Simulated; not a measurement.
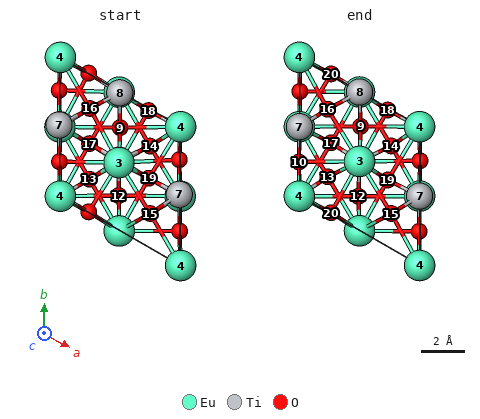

The structure of solid EuTiO₃ (a generated structure, set up in P1) before (left) and after (right) a relaxation, at one scale.

A ball-and-stick model of the cell of the calculation, seen along the c axis.

Computed with DFT PBE+U, scalar-relativistic, plane waves, PAW. Settings: plane-wave cutoff 420 eV; k-point mesh 3 × 3 × 3; occupations gaussian; smearing width 0.02 eV; U Eu 6.0, Ti 7.0 eV; collinear spin; atoms relaxed in a fixed cell; force threshold 0.03 eV/Å; at most 25 steps.

Question: Summarise the run.

Answer: Over 4 geometry steps the energy falls by 0.516 eV per cell of the calculation. The largest force component goes from 2.2 to 0.015 eV/Å. An O atom moves most: 0.14 Å along [−2 1 −1]. By element the largest moves are O 0.14 Å, Ti 0.09 Å, Eu 0.09 Å. The cell stays as it was. Near-neighbour distances that change, for instance: Eu–O 2.673 → 2.870 Å, Eu–O 2.841 → 2.681 Å, Eu–O 2.842 → 2.706 Å, O–Ti 2.120 → 1.984 Å. Bond angles that change, for instance: Eu–O–Ti 94.5° → 87.3°, Eu–O–Ti 86.4° → 93.4°, O–Ti–O 173.4° → 179.9°. The space group (tolerance 0.01 Å) goes from P1 (No. 1) to Immm (No. 71).

Cost: the PBE+U relaxation behind this (20 atoms in its input) needed 33 s of wall time on 8 threads of AMD EPYC 9R45 (Zen 5), with a peak memory of 2.1 GiB. The command was `dft run input.yaml --threads 8 --pin off --max-ram 14336MiB --backend cpu --events-out ev --progress --plain --runs-dir out`. The host was shared, and the program was a development build.
